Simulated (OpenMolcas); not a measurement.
**H3NO (hydroxylamine), step by step**

Wanted: a single-point energy (HF/ANO-R0), then a single-point energy (CASSCF(2,2)/ANO-R2), then the energy (CASPT2(2,2)/ANO-R2) of H3NO (hydroxylamine). 

Program for the calculation: OpenMolcas 26.06.

## (1) Starting point

H3NO: 5 atoms, total charge 0, spin state singlet. As SMILES, `NO`. Geometry: relaxed at GFN2-xTB. This is one conformer, not always the lowest.

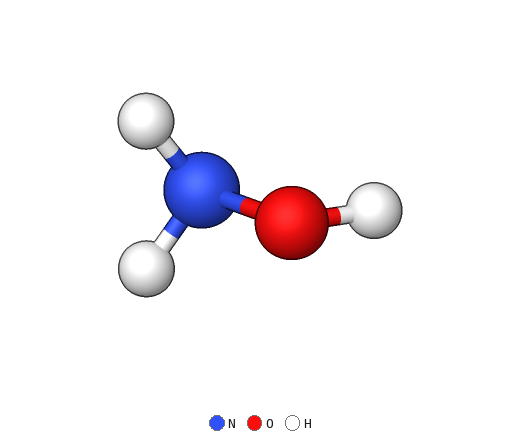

Viewed from a chosen angle; nitrogen blue, oxygen red, hydrogen white.

## (2) A single-point energy at HF/ANO-R0 (sfX2C) (run 1)

Contents of step1.inp:

```
&gateway
  coord
  5
  bohr
  N     -0.33809090    -0.69247124    -0.59133310
  O      0.70246789     1.27414784     0.94818898
  H     -0.30570100    -2.27927427     0.50126875
  H     -2.18582731    -0.21601459    -0.85910729
  H      2.12715131     1.91359337     0.00100155
  basis = ANO-R0
  group = NoSym

&seward

&scf
  prorbitals = 0
```

Launch:

```bash
export MOLCAS_MEM=1860
pymolcas step1.inp > step1.log
```

Output:

```text
--- Start Module: gateway ---
[...]
--- Stop Module: gateway /rc=_RC_ALL_IS_WELL_ ---
--- Start Module: seward ---
[...]
      Basis functions           13
--- Stop Module: seward /rc=_RC_ALL_IS_WELL_ ---
--- Start Module: scf ---
[...]
       Convergence after  10 Iterations
[...]
::    Total SCF energy                               -130.5942976702
[...]
      Total spin, S                                     0.0000000000
[...]
      Total electronic charge=   18.000000
      Total            charge=   -0.000000
[...]
      Dipole Moment (debye):
      Origin of the operator (angstrom)=    0.0983    0.1618    0.1046
                   X= -1.2581E-01               Y= -9.6733E-02               Z=  6.5690E-02           Total=  1.7176E-01
      Quadrupole Moment (debye*angstrom):
[...]
--- Stop Module: scf /rc=_RC_ALL_IS_WELL_ ---
[...]
```

Run time: 1.7 s. Hardware: 1 thread of Arm Neoverse V1, shared host; peak memory 0.38 GiB.

## (3) A single-point energy at CASSCF(2,2)/ANO-R2 (sfX2C, RICD fitting) (run 2)

Contents of step2.inp:

```
&GATEWAY
 Coord
 5
 bohr
 N     -0.33809090    -0.69247124    -0.59133310
 O      0.70246789     1.27414784     0.94818898
 H     -0.30570100    -2.27927427     0.50126875
 H     -2.18582731    -0.21601459    -0.85910729
 H      2.12715131     1.91359337     0.00100155
 Basis = ANO-R0
 Group = NoSym

&SEWARD

&RASSCF
 FileOrb = $CurrDir/step1.ScfOrb
 Spin = 1
 Nactel = 2 0 0
 Inactive = 8
 Ras2 = 2
 OrbListing = Nothing
>>> COPY $Project.RunFile RUNFIL1
>>> COPY $Project.RasOrb INPORB

&GATEWAY
 Coord
 5
 bohr
 N     -0.33809090    -0.69247124    -0.59133310
 O      0.70246789     1.27414784     0.94818898
 H     -0.30570100    -2.27927427     0.50126875
 H     -2.18582731    -0.21601459    -0.85910729
 H      2.12715131     1.91359337     0.00100155
 Basis = ANO-R2
 Group = NoSym
 RICD

&SEWARD
>>> COPY $Project.RunFile RUNFIL2

&EXPBAS

&RASSCF
 FileOrb = $Project.ExpOrb
 Spin = 1
 Nactel = 2 0 0
 Inactive = 8
 Ras2 = 2
 OrbListing = Nothing
 OrbAppear = Compact
```

Launch:

```bash
export MOLCAS_MEM=1860
pymolcas step2.inp > step2.log
```

Output:

```text
--- Start Module: gateway ---
[...]
--- Stop Module: gateway /rc=_RC_ALL_IS_WELL_ ---
[...]
      Basis functions           13
[...]
      Number of active orbitals                  2
[...]
      Spin quantum number                      0.0
[...]
      Active orbitals                            2
[...]
      Number of CSFs                             3
[...]
      Number of root(s) required                 1
[...]
      Convergence after 81 iterations
[...]
      printout of CI-coefficients larger than  0.05 for root  1
      energy=    -130.626845
      conf/sym  11     Coeff  Weight
             1  20   0.98862 0.97736
             3  02  -0.15046 0.02264
      Natural orbitals and occupation numbers for root  1
      sym 1:   1.954722   0.045278
      ************************************************************************************************************************
      *                                                    Final results                                                     *
[...]
::    RASSCF root number  1 Total energy:   -130.62684490
[...]
      Basis functions          108
[...]
--- Start Module: expbas ---
[...]
--- Stop Module: expbas /rc=_RC_ALL_IS_WELL_ ---
--- Start Module: rasscf ---
[...]
      Convergence after 16 iterations
[...]
      Natural orbitals and occupation numbers for root  1
      sym 1:   1.961072   0.038928
      ************************************************************************************************************************
      *                                                    Final results                                                     *
[...]
::    RASSCF root number  1 Total energy:   -131.16240111
[...]
      Total electronic charge=   18.000000
      Total            charge=   -0.000000
[...]
      Dipole Moment (debye):
      Origin of the operator (angstrom)=    0.0983    0.1618    0.1046
                   X= -2.2575E-01               Y= -4.2392E-01               Z= -2.8375E-01           Total=  5.5784E-01
      Quadrupole Moment (debye*angstrom):
[...]
--- Stop Module: rasscf /rc=_RC_ALL_IS_WELL_ ---
[...]
```

It took 13 s on 1 thread of Arm Neoverse V1, shared host; peak memory 0.38 GiB.

## (4) The energy at CASPT2(2,2)/ANO-R2 (sfX2C, RICD fitting, ipea shift 0.25 Eh, pt2 variant SS) (run 3)

Contents of step3.input:

```
>>> EXPORT MOLCAS_PRINT=2

&gateway
  coord
  5
  bohr
  N     -0.33809090    -0.69247124    -0.59133310
  O      0.70246789     1.27414784     0.94818898
  H     -0.30570100    -2.27927427     0.50126875
  H     -2.18582731    -0.21601459    -0.85910729
  H      2.12715131     1.91359337     0.00100155
  basis=ANO-R2
  group=NoSym
  ricd

&seward

&rasscf
  fileorb=$CurrDir/step2.RasOrb
  spin=1
  nactel=2 0 0
  inactive=8
  ras2=2
  orblisting=Nothing
  orbappear=Compact

&caspt2
  imaginary=0.2
```

Launch:

```bash
export MOLCAS_MEM=1860
pymolcas step3.input > step3.log
```

Output:

```text
--- Start Module: gateway ---
[...]
--- Stop Module: gateway /rc=_RC_ALL_IS_WELL_ ---
[...]
      Basis functions          108
[...]
--- Start Module: rasscf ---
[...]
      Number of active orbitals                  2
[...]
      Spin quantum number                      0.0
[...]
      Active orbitals                            2
[...]
      Number of CSFs                             3
[...]
      Number of root(s) required                 1
[...]
      Convergence after  4 iterations
[...]
      printout of CI-coefficients larger than  0.05 for root  1
      energy=    -131.162401
      conf/sym  11     Coeff  Weight
             1  20   0.99022 0.98054
             3  02  -0.13951 0.01946
      Natural orbitals and occupation numbers for root  1
      sym 1:   1.961073   0.038927
      ************************************************************************************************************************
      *                                                    Final results                                                     *
[...]
::    RASSCF root number  1 Total energy:   -131.16240111
[...]
      Total electronic charge=   18.000000
      Total            charge=   -0.000000
[...]
      Dipole Moment (debye):
      Origin of the operator (angstrom)=    0.0983    0.1618    0.1046
                   X= -2.2573E-01               Y= -4.2392E-01               Z= -2.8377E-01           Total=  5.5785E-01
      Quadrupole Moment (debye*angstrom):
[...]
--- Stop Module: rasscf /rc=_RC_ALL_IS_WELL_ ---
[...]
--- Start Module: caspt2 ---
[...]
      E2 (Variational):          -0.4417487038
      Total energy:            -131.6041498155
[...]
      Reference weight:           0.90242
[...]
::    CASPT2 Root  1     Total energy:   -131.60414982
[...]
--- Stop Module: caspt2 /rc=_RC_ALL_IS_WELL_ ---
[...]
```

Run time: 8.1 s. Hardware: 1 thread of Arm Neoverse V1, shared host; peak memory 0.13 GiB.

## (5) Results

| quantity | value |
| --- | --- |
| run 1, HF/ANO-R0: total energy | -130.59430 Eh |
| run 1, HF/ANO-R0: dipole moment | 0.17 D |
| run 1, HF/ANO-R0: HOMO energy | -10.09 eV |
| run 1, HF/ANO-R0: LUMO energy | 6.09 eV |
| run 1, HF/ANO-R0: HOMO–LUMO gap | 16.18 eV |
| run 2, CASSCF(2,2)/ANO-R2: total energy | -131.16240 Eh |
| run 2, CASSCF(2,2)/ANO-R2: dipole moment (CASSCF density) | 0.56 D |
| run 3, CASPT2(2,2)/ANO-R2: total energy | -131.60415 Eh |
| run 3, CASPT2(2,2)/ANO-R2: dipole moment (CASSCF density) | 0.56 D |

What this shows: Mulliken charges (run 1, HF/ANO-R0) run from -0.52 on N1 to +0.36 on H5. Mulliken charges (run 2, CASSCF(2,2)/ANO-R2) run from -0.31 on O2 to +0.22 on H5; they depend strongly on the basis. Mulliken charges (run 3, CASPT2(2,2)/ANO-R2) of the CASSCF density run from -0.31 on O2 to +0.22 on H5.
